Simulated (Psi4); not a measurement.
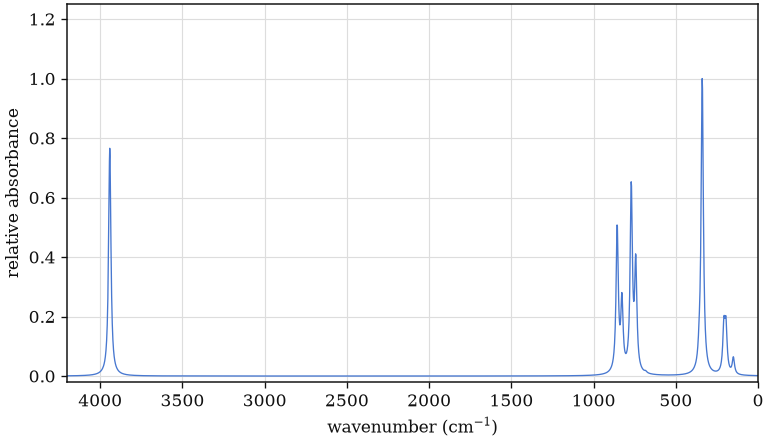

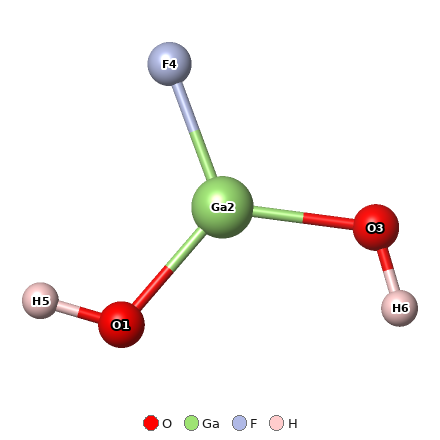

Infrared spectrum of GaH₂O₂F, SMILES [OH][Ga]([OH])[F], singlet. Unscaled harmonic wavenumbers and double-harmonic intensities, ωB97X-D/def2-SVP (dispersion in the functional's name) with Psi4, at a geometry relaxed at this level, isolated molecule. Lorentzian lines of 16 cm⁻¹ full width. Close modes add up in the curve.

Q: Which lines are the most intense?

A: 339.6 cm⁻¹ (232.1 km/mol), 771.2 cm⁻¹ (144.5 km/mol) and 3940.9 cm⁻¹ (122.5 km/mol).

Q: List the modes.

A:
```tsv
cm⁻¹	km/mol
150.4	12.9
195.5	35.2
207.9	35.4
339.6	232.1
357.7	9.9
683.5	1.2
743.9	83.8
771.2	144.5
827.9	54.3
856.8	114.2
3940.9	122.5
3944.2	63.3
```

Caveats: double-zeta basis.

A run of the Psi4 calculation behind this (6 atoms in its input) took 7 min (wall time) on one thread of Intel Xeon Platinum 8259CL (Skylake/Cascade Lake). The command was `psi4 job.in job.out -n 1`. The host was shared with other jobs, which can slow a run.
